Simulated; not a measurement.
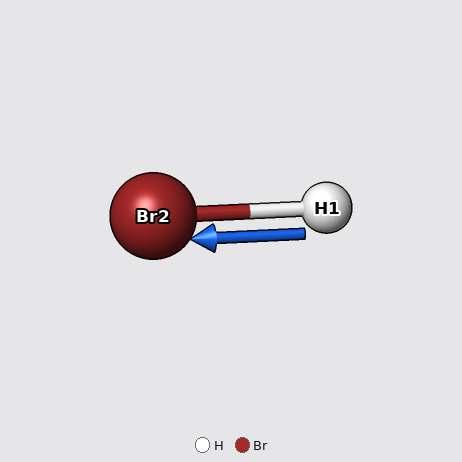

The arrows show one normal mode. Harmonic vibrations computed with RKS PBE0-D4/def2-TZVP at a stationary point of the same level.

What kind of motion is it?

Mostly Br–H stretching.

At what wavenumber does it lie?

2667 cm⁻¹; it is mode 1 of 1 counted from the lowest.

Cost: the PBE0-D4/def2-TZVP vibrational analysis behind this (2 atoms in its input) took 1.4 s on 8 threads of AMD EPYC 7R43. The host was shared with other jobs. The program was a development build.
